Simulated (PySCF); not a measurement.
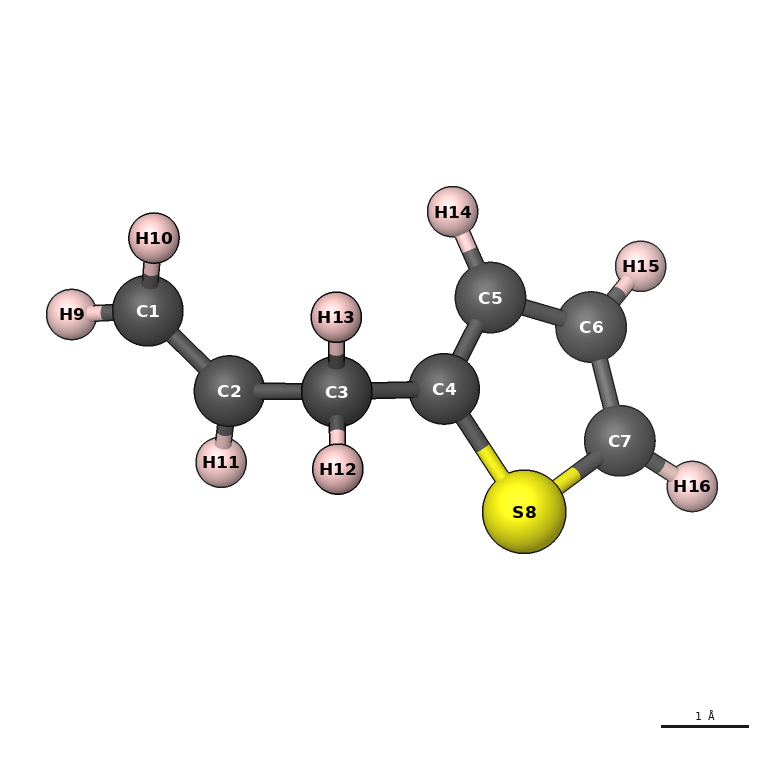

The view is orthographic, and the bar gives the scale. The geometry was computed by an optimisation with PBE0-D3(BJ)/def2-SVP. No frequency run is at hand to confirm it as a minimum.

Write Cartesian coordinates in Å in the frame of the picture: x to the right, y up, z towards the viewer, origin at the mean of the atomic positions.

```xyz
16
C7H8S
C   -2.85   0.62   0.35
C   -1.90  -0.31   0.29
C   -0.66  -0.32   1.13
C    0.59  -0.29   0.30
C    1.13   0.77  -0.39
C    2.30   0.43  -1.12
C    2.64  -0.89  -0.99
S    1.52  -1.72   0.03
H   -3.74   0.58  -0.29
H   -2.78   1.46   1.05
H   -2.00  -1.14  -0.42
H   -0.64  -1.22   1.77
H   -0.66   0.54   1.81
H    0.69   1.77  -0.37
H    2.88   1.14  -1.72
H    3.48  -1.42  -1.43
```

Cost: the PBE0-D3(BJ)/def2-SVP geometry optimisation behind this (16 atoms in its input) took 2.5 min of wall time on one thread of Arm Neoverse N1, with a peak memory of 0.62 GiB. The host was shared, so the time is rough.
